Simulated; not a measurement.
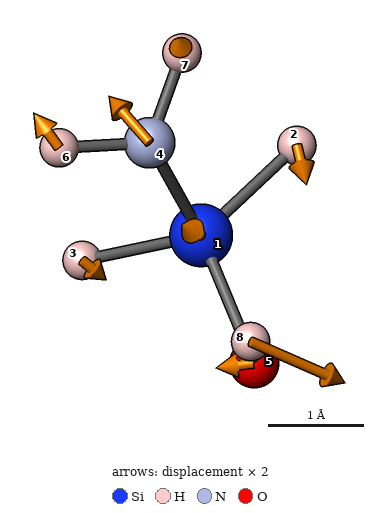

A relaxation of SiNH5O. The starting structure is drawn; orange arrows show the displacements, magnified 2 times. The two geometries are superimposed by the best rigid fit.

Style: ball-and-stick. Shown from a free direction.

It is one of the separated products of a reaction.

Computed with an electronic-structure code, RKS PBE0-D4/def2-TZVP. Settings: force threshold 0.005 eV/Å; at most 200 steps.

Question: Describe the change and its energy.

Answer: After 19 accepted moves (24 points after the start) the energy has fallen by 43.2 kJ/mol. The largest force component goes from 2.9 to 0.00088 eV/Å. The line search rejected the trial steps at points 11, 13, 15, 16, 23 of the run, counted from 0. The forces were under the threshold at step 17 (counted from 0), but the run went on from there. The atom that moves furthest after the best rigid fit is H8 (0.60 Å). Largest moves by element: H 0.60 Å, N 0.36 Å, Si 0.21 Å, O 0.21 Å. Near-neighbour distances that change, for instance: Si1–N4 1.760 → 1.705 Å, Si1–O5 1.688 → 1.649 Å, Si1–H3 1.488 → 1.479 Å, O5–H8 0.962 → 0.958 Å. Among the angles between lasting bonds that change: N4–Si1–O5 98.9° → 116.3°, H3–Si1–O5 113.2° → 102.5°, Si1–O5–H8 106.6° → 117.3°. Among other motions, groups turn about Si1–O5 by about 50°.

Cost: the PBE0-D4/def2-TZVP relaxation behind this (8 atoms in its input) took 35 s on 8 threads of Intel Xeon at 2.5 GHz. The command was `dft run in.yaml --threads 8 --pin off --events-out ev --progress --plain --max-ram 19148MiB`. The host was shared, so the time is rough. The program was a development build.
